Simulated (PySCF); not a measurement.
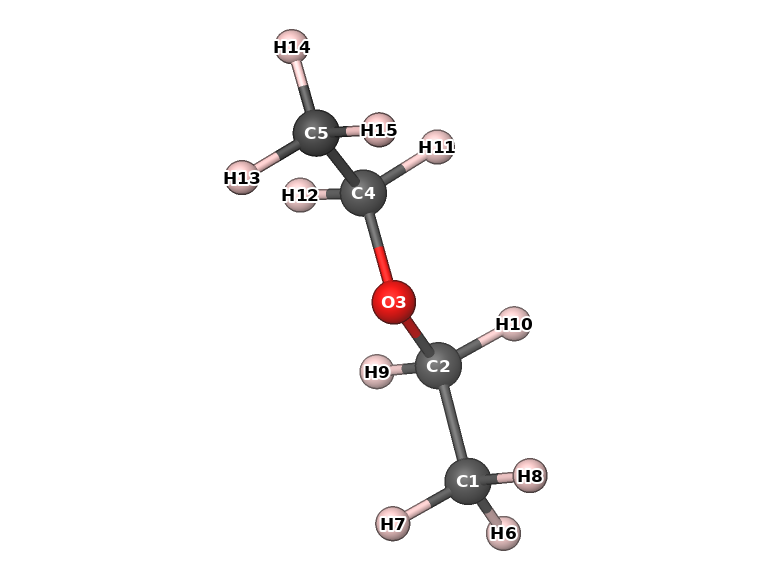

Computed geometry: PBE0-D3(BJ)/def2-SVP optimisation. No frequency run is at hand to confirm it as a minimum. Level of theory: delta-SCF UKS SCAN, pcX-2 on the ionised atom, pcseg-1 elsewhere, spin-free X2C (PySCF 2.14.0).

Give the core-electron binding energies (to vacuum) of C1 1s, C2 1s, O3 1s.

```tsv
atom	level	binding energy (eV)
C1	1s	290.6
C2	1s	292.0
O3	1s	538.1
```

Time and hardware: the PySCF run behind this (15 atoms in its input) needed 32 s on one thread (processor not recorded).
